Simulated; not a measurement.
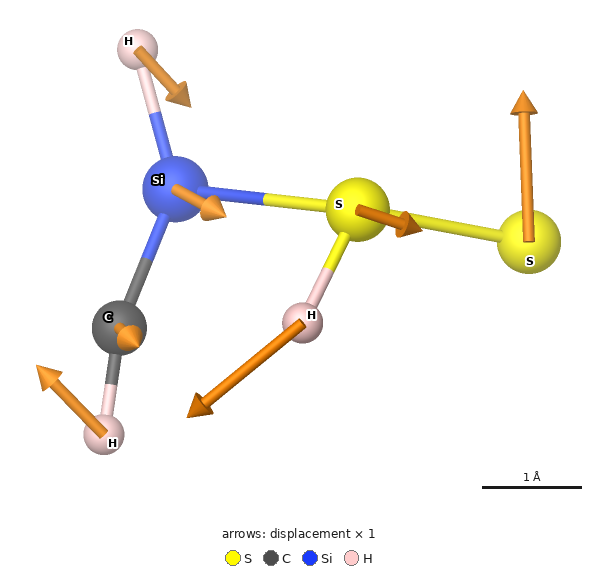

A relaxation of CH3S2Si (charge +1). The starting structure is drawn; orange arrows show the displacements, at their true length. The two geometries are superimposed by the best rigid fit.

The picture is a ball-and-stick view, seen at a tilt.



Computed with an electronic-structure code, RKS PBE0-D4/def2-TZVP. Set-up: force threshold 0.005 eV/Å; at most 200 steps.

What happened in the run?

Answer. The largest moves after the best rigid fit, 1.57 Å, are those of S and H atoms. Largest moves by element: S 1.57 Å, H 1.56 Å, Si 0.76 Å, C 0.51 Å. Some distances before and after: H–S 1.412 → 3.138 Å, C–H 2.311 → 1.087 Å, S–Si 2.384 → 2.127 Å, C–Si 1.682 → 1.731 Å. New bonds form: C–H (2.31 → 1.09 Å). Bonds break: H–S (1.41 → 3.14 Å). Bond angles that change, for instance: Si–C–H 155.8° → 123.8°, C–Si–S 86.1° → 108.0°, S–S–Si 118.1° → 109.4°. Over 25 accepted moves (27 points after the start) the energy falls by 286.2 kJ/mol. The largest force component goes from 0.95 to 0.0017 eV/Å. The line search rejected the trial steps at points 17, 26 of the run, counted from 0.

The PBE0-D4/def2-TZVP run behind this (7 atoms in its input) needed 2.1 min of wall time on 2 threads of Arm Neoverse V1. Launch command: `dft run in.yaml --threads 2 --pin off --events-out ev --progress --plain --max-ram 4352MiB`. The host was shared, so the time is rough. The program was a development build.
